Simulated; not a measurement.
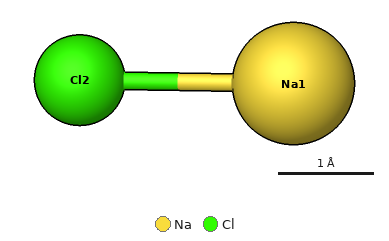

*The input geometry (ball-and-stick view, seen on its broad side; atoms are numbered from 1 in the order of the input). Sticks mark near contacts.*

# NaCl: single-point calculation

The run: single-point calculation of NaCl. Method and program: HF/def2-TZVP, RHF.

### Input
```yaml
crystal:
  periodic: [false, false, false]
  atoms:
    - symbol: Na
      position_ang: [2.175390, 0.291590, 0.473820]
    - symbol: Cl
      position_ang: [4.382840, 0.510710, 0.942590]
basis:
  gaussian:
    orbitals: def2-TZVP
    ghost_atoms: [{symbol: Na, position_ang: [-3.430310, -0.445640, -0.740960]}, {symbol: Cl, position_ang: [-1.199180, -0.120710, -0.258880]}]
hamiltonian: {xc: hf}
```

Run on 1 thread of Intel Xeon @ 2.50GHz (Skylake/Cascade Lake), 189 GiB of memory available, shared host.

Run as:
```bash
dft run run.yaml --threads 1 --pin off --max-ram 2610MiB --events-out events.jsonl --progress --plain --runs-dir runs
```

### Log
```
Functional definition: HF
  name "HF"
  exchange = exact_x
  correlation = 0
1103 factors; their error is unknown
mean field evaluation 1: about -16909.0088 eV, gradient 1.7e1 eV
mean field evaluation 2: about -16909.7950 eV, gradient 8.3e0 eV
mean field evaluation 4: about -16909.8994 eV, gradient 1.3e-1 eV
mean field evaluation 8: about -16910.1836 eV, gradient 3.6e-2 eV
mean field -16910.18355673 eV, -621.4377835759 hartree, gradient 4.2e-6 eV, S^2 0.000000; 0 other end points of the search recorded, 0 dependent functions left out
reference -16910.18355673 eV, -621.4377835759 hartree; 14, 14 occupied and 124, 124 virtual orbitals, 1103 factors
Total energy: -16910.18355673 eV, -621.4377835759 hartree
```

### Key numbers

| quantity | value |
| --- | --- |
| outcome | converged |
| total energy | −621.437784 hartree |
| basis functions | 138 |
| SCF solution under orbital rotations | stable |
| wall time | 3.6 s |
| peak memory | 0.18 GiB |
